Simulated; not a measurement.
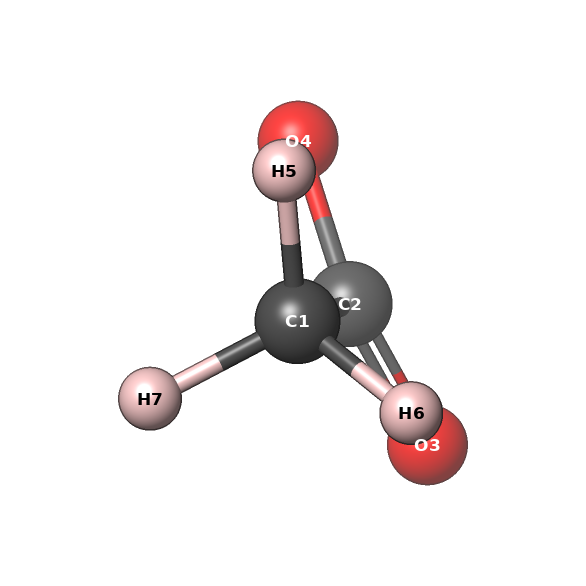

Source: calculation with the program.

C2 lies behind C1. The molecule seen a little off the C1–C2 bond, C1 in front. Distant atoms are faded towards the background colour. The species has charge −1 and is a spin singlet. Geometry: moved along internal coordinates away from the minimum.

> What is the torsion angle H5–C1–C2–O3? The sign is positive where the front bond must turn clockwise to cover the back bond.

157°, antiperiplanar (anti).

Cost: the run behind this (7 atoms in its input) took 2.1 s (wall time) on 2 threads (processor not recorded). The program was a development build.
